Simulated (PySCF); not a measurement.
**C3H4O2 (SMILES O=C/C=C\O): levels of theory compared**

Aim: a comparison of 6 runs (HF/3-21G, HF/def2-SVP, B3LYP/6-31G*, PBE0/def2-SVP, wB97X/6-311G**, SVWN5/def2-SVPD) of C3H4O2. Input form: a Python script.

The results are computed with PySCF 2.14.0.

### Step 1. Starting point

C3H4O2: 9 atoms, total charge 0, spin state singlet. SMILES: `O=C/C=C\O`. Geometry: relaxed at PBE0-D4/def2-TZVP. This is one conformer, not always the lowest.

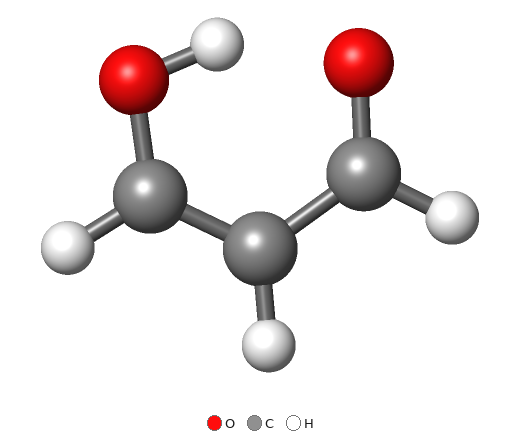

Viewed from a chosen angle; oxygen red, carbon grey, hydrogen white.

### Step 2. Energy and forces at HF/3-21G (run 1)

The input, calc.py:

```python
import pyscf.grad
from pyscf import gto

mol = gto.M(
    atom='''
O     -0.705100     1.593700     0.176500
C      0.445800     1.145900     0.180700
C      0.748800    -0.238600     0.008600
C     -0.279100    -1.113300    -0.170200
O     -1.534500    -0.755100    -0.193000
H      1.287900     1.843400     0.323800
H      1.771200    -0.587100     0.019200
H     -0.119600    -2.180300    -0.307200
H     -1.526800     0.245100    -0.055400
''',
    verbose=3,
    basis='3-21g',
    max_memory=1860,
    spin=0,
)

hf = mol.RHF()
hf.conv_tol = 1e-10
hf.kernel()
if not hf.converged:
    hf = hf.newton().run(hf.mo_coeff, hf.mo_occ)

energy = hf.e_tot
print('Final energy', energy)
grad = hf.Gradients().kernel()
hf.analyze()
```

The run is started by

```console
$ OMP_NUM_THREADS=1 python calc.py
```

The program printed:

```text
converged SCF energy = -264.144770236621
Final energy -264.1447702366213
--------------- RHF gradients ---------------
         x                y                z
0 O     0.0063117330    -0.0021005651     0.0000809996
1 C    -0.0187452732    -0.0116210235    -0.0026531707
2 C    -0.0035046754     0.0181203937     0.0023234236
3 C    -0.0344946266     0.0153032504     0.0000828189
4 O     0.0119471628    -0.0193359016    -0.0019659780
5 H     0.0093971941     0.0106813709     0.0019786131
6 H     0.0095962400    -0.0039180396     0.0000027231
7 H    -0.0003545107    -0.0119728635    -0.0016475987
8 H     0.0198467560     0.0048433782     0.0017981692
----------------------------------------------
**** MO energy ****
MO #1   energy= -20.5015842809777  occ= 2
MO #2   energy= -20.468896997228   occ= 2
MO #3   energy= -11.2962962395128  occ= 2
MO #4   energy= -11.2946372339289  occ= 2
MO #5   energy= -11.1757043294021  occ= 2
MO #6   energy= -1.45332734734447  occ= 2
MO #7   energy= -1.40328107342759  occ= 2
MO #8   energy= -1.07147141778901  occ= 2
MO #9   energy= -0.899371158342284 occ= 2
MO #10  energy= -0.828669520170739 occ= 2
MO #11  energy= -0.720957157889897 occ= 2
MO #12  energy= -0.668976426314809 occ= 2
MO #13  energy= -0.641358897846378 occ= 2
MO #14  energy= -0.614965652910919 occ= 2
MO #15  energy= -0.604517559204991 occ= 2
MO #16  energy= -0.547162482521287 occ= 2
MO #17  energy= -0.540101579862798 occ= 2
MO #18  energy= -0.426567099414857 occ= 2
MO #19  energy= -0.359923144870608 occ= 2
MO #20  energy= 0.0936886769033074 occ= 0
MO #21  energy= 0.260195712646273  occ= 0
MO #22  energy= 0.261974417266985  occ= 0
MO #23  energy= 0.317980630981062  occ= 0
MO #24  energy= 0.335256048403093  occ= 0
MO #25  energy= 0.358967946705589  occ= 0
MO #26  energy= 0.443188728751539  occ= 0
MO #27  energy= 0.527522176986427  occ= 0
MO #28  energy= 0.616472185330344  occ= 0
MO #29  energy= 0.653065045149426  occ= 0
MO #30  energy= 0.919681459238146  occ= 0
MO #31  energy= 0.925397636106857  occ= 0
MO #32  energy= 0.985690577971253  occ= 0
MO #33  energy= 0.989265616515858  occ= 0
MO #34  energy= 1.01312406817835   occ= 0
MO #35  energy= 1.07173372120975   occ= 0
MO #36  energy= 1.08028732207083   occ= 0
MO #37  energy= 1.11521168211541   occ= 0
MO #38  energy= 1.22760763325794   occ= 0
MO #39  energy= 1.28262785456787   occ= 0
MO #40  energy= 1.3014312625013    occ= 0
MO #41  energy= 1.47121859029059   occ= 0
MO #42  energy= 1.50534050329082   occ= 0
MO #43  energy= 1.66818224557483   occ= 0
MO #44  energy= 1.72180479841053   occ= 0
MO #45  energy= 1.82002019230513   occ= 0
MO #46  energy= 1.87835902857626   occ= 0
MO #47  energy= 1.93821893169454   occ= 0
MO #48  energy= 2.00136801683195   occ= 0
MO #49  energy= 2.02057277063407   occ= 0
MO #50  energy= 2.10331303000888   occ= 0
MO #51  energy= 2.32706590543193   occ= 0
MO #52  energy= 3.42543287740037   occ= 0
MO #53  energy= 3.73083535593999   occ= 0
 ** Mulliken atomic charges  **
charge of    0O =     -0.46435
charge of    1C =      0.29860
charge of    2C =     -0.32899
charge of    3C =      0.26776
charge of    4O =     -0.44611
charge of    5H =      0.09255
charge of    6H =      0.11411
charge of    7H =      0.12425
charge of    8H =      0.34218
Dipole moment(X, Y, Z, Debye):  2.90523, -1.36451, -0.02180
```

Wall time 9.5 s (1 thread of Intel Xeon at 2.50GHz (Skylake/Cascade Lake), shared host); peak memory 0.13 GiB.

### Step 3. Energy and forces at HF/def2-SVP (run 2)

The input, calc.py:

```python
from pyscf import gto, scf

mol = gto.M(
    atom='''
O     -1.332446     3.011657     0.333537
C      0.842440     2.165437     0.341474
C      1.415027    -0.450889     0.016252
C     -0.527423    -2.103832    -0.321631
O     -2.899785    -1.426932    -0.364717
H      2.433778     3.483521     0.611893
H      3.347083    -1.109458     0.036283
H     -0.226011    -4.120170    -0.580524
H     -2.885234     0.463172    -0.104691
''',
    max_memory=1860,
    basis='def2-svp',
    charge=0,
    unit='bohr',
    verbose=4,
)

mf = scf.RHF(mol)
mf.conv_tol = 1e-10
mf.kernel()
if not mf.converged:
    mf = mf.newton().run(mf.mo_coeff, mf.mo_occ)

energy = mf.e_tot
print('E = %.10f Eh' % energy)
grad = mf.nuc_grad_method().kernel()
dip = mf.dip_moment()
pop, q = mf.mulliken_pop()
```

The run is started by

```console
$ OMP_NUM_THREADS=1 python calc.py
```

The program printed:

```text
PySCF version 2.14.0

[... 69 lines left out ...]
converged SCF energy = -265.429712953345
[... 12 lines left out ...]
Dipole moment(X, Y, Z, Debye):  2.71740, -1.55019, -0.05782
[... 61 lines left out ...]
pop of  4 O 2py           0.93484
pop of  4 O 2pz           1.02956
pop of  4 O 3px           0.51870
pop of  4 O 3py           0.49849
pop of  4 O 3pz           0.74174
pop of  4 O 3dxy          0.00265
pop of  4 O 3dyz          0.00031
pop of  4 O 3dz^2         0.00232
pop of  4 O 3dxz          0.00342
pop of  4 O 3dx2-y2       0.00856
pop of  5 H 1s            0.76719
pop of  5 H 2s            0.16119
pop of  5 H 2px           0.01123
pop of  5 H 2py           0.00958
pop of  5 H 2pz           0.00183
pop of  6 H 1s            0.74977
pop of  6 H 2s            0.16346
pop of  6 H 2px           0.01743
pop of  6 H 2py           0.00369
pop of  6 H 2pz           0.00518
pop of  7 H 1s            0.76174
pop of  7 H 2s            0.14080
pop of  7 H 2px           0.00190
pop of  7 H 2py           0.01979
pop of  7 H 2pz           0.00281
pop of  8 H 1s            0.58122
pop of  8 H 2s            0.04919
pop of  8 H 2px           0.01263
pop of  8 H 2py           0.05910
pop of  8 H 2pz           0.01411
 ** Mulliken atomic charges  **
charge of    0O =     -0.49137
charge of    1C =      0.39229
charge of    2C =     -0.36375
charge of    3C =      0.34893
charge of    4O =     -0.35227
charge of    5H =      0.04898
charge of    6H =      0.06048
charge of    7H =      0.07296
charge of    8H =      0.28375
```

Wall time 21 s (1 thread of Intel Xeon at 2.50GHz (Skylake/Cascade Lake), shared host); peak memory 0.18 GiB.

Runs 3 to 5 aren't shown in full; the table further down has their settings and results.

### Step 4. Energy and gradient at SVWN5/def2-SVPD (run 6)

The input, start.xyz:

```xyz
9
C3H4O2
O     -0.705100     1.593700     0.176500
C      0.445800     1.145900     0.180700
C      0.748800    -0.238600     0.008600
C     -0.279100    -1.113300    -0.170200
O     -1.534500    -0.755100    -0.193000
H      1.287900     1.843400     0.323800
H      1.771200    -0.587100     0.019200
H     -0.119600    -2.180300    -0.307200
H     -1.526800     0.245100    -0.055400
```

The input, run.py:

```python
from pyscf import gto, dft

mol = gto.Mole()
mol.atom = 'start.xyz'
mol.verbose = 3
mol.charge = 0
mol.max_memory = 1860
mol.basis = 'def2-svpd'
mol.build()

mf = dft.RKS(mol)
mf.xc = 'svwn'
mf.conv_tol = 1e-10
mf.grids.level = 5
mf.kernel()
if not mf.converged:
    mf = mf.newton().run(mf.mo_coeff, mf.mo_occ)

e_final = mf.e_tot
print('Final energy', e_final)
grad = mf.nuc_grad_method().kernel()
dip = mf.dip_moment()
pop, q = mf.mulliken_pop()
```

The run is started by

```console
$ OMP_NUM_THREADS=1 python run.py
```

The program printed:

```text
converged SCF energy = -264.852536703267
Final energy -264.85253670326745
[... 8 lines left out ...]
Dipole moment(X, Y, Z, Debye):  2.24159, -1.44280, -0.07002
[... 109 lines left out ...]
pop of  5 H 2px           0.00782
pop of  5 H 2py           0.00689
pop of  5 H 2pz           0.00318
pop of  5 H 3px           0.02818
pop of  5 H 3py          -0.01941
pop of  5 H 3pz          -0.00099
pop of  6 H 1s            0.73262
pop of  6 H 2s            0.30703
pop of  6 H 2px           0.01199
pop of  6 H 2py           0.00433
pop of  6 H 2pz           0.00602
pop of  6 H 3px           0.00581
pop of  6 H 3py          -0.02660
pop of  6 H 3pz           0.04373
pop of  7 H 1s            0.74281
pop of  7 H 2s            0.41530
pop of  7 H 2px           0.00201
pop of  7 H 2py           0.01291
pop of  7 H 2pz           0.00400
pop of  7 H 3px          -0.02209
pop of  7 H 3py           0.01183
pop of  7 H 3pz          -0.00005
pop of  8 H 1s            0.62869
pop of  8 H 2s            0.01285
pop of  8 H 2px           0.01405
pop of  8 H 2py           0.04857
pop of  8 H 2pz           0.01361
pop of  8 H 3px          -0.03366
pop of  8 H 3py           0.04759
pop of  8 H 3pz           0.02734
 ** Mulliken atomic charges  **
charge of    0O =     -0.37580
charge of    1C =      0.31825
charge of    2C =      0.22733
charge of    3C =      0.27495
charge of    4O =     -0.25108
charge of    5H =     -0.18294
charge of    6H =     -0.08493
charge of    7H =     -0.16672
charge of    8H =      0.24095
```

Run time: 2.1 min. Hardware: 1 thread of Intel Xeon at 2.50GHz (Skylake/Cascade Lake), shared host; peak memory 0.91 GiB.

### Step 5. All runs side by side

| run | level | integration grid | energy (Eh) | dipole moment (D) | HOMO energy (eV) | LUMO energy (eV) | wall time |
| --- | --- | --- | --- | --- | --- | --- | --- |
| 1 | HF/3-21G | – | -264.144770 | 3.21 | -9.79 | 2.55 | 9.5 s |
| 2 | HF/def2-SVP | – | -265.429713 | 3.13 | -9.94 | 2.33 | 21 s |
| 3 | B3LYP/6-31G* (spherical functions) | 5 | -267.143266 | 2.54 | -6.88 | -1.55 | 74 s |
| 4 | PBE0/def2-SVP | 5 | -266.659944 | 2.50 | -7.34 | -1.59 | 1.8 min |
| 5 | wB97X/6-311G** | 5 | -267.153403 | 2.63 | -9.59 | 0.61 | 4.2 min |
| 6 | SVWN5/def2-SVPD | 5 | -264.852537 | 2.67 | -6.48 | -3.09 | 2.1 min |

### Step 6. What came out

| quantity | value |
| --- | --- |
| run 6: total energy | -264.85254 Eh |
| run 6: dipole moment | 2.67 D |
| run 6: HOMO energy | -6.48 eV |
| run 6: LUMO energy | -3.09 eV |
| run 6: HOMO–LUMO gap | 3.39 eV |
| run 6: largest force on an atom | 0.976 eV/Å |

**Reading.** The dipole moment (its size) runs from 2.50 D (PBE0/def2-SVP) to 3.21 D (HF/3-21G). The two ends differ in method and basis. The HOMO–LUMO gap runs from 3.39 eV (SVWN5/def2-SVPD) to 12.34 eV (HF/3-21G). Totals of different functionals can't be ranked against each other. All runs together took 9.9 min, the longest 4.2 min.
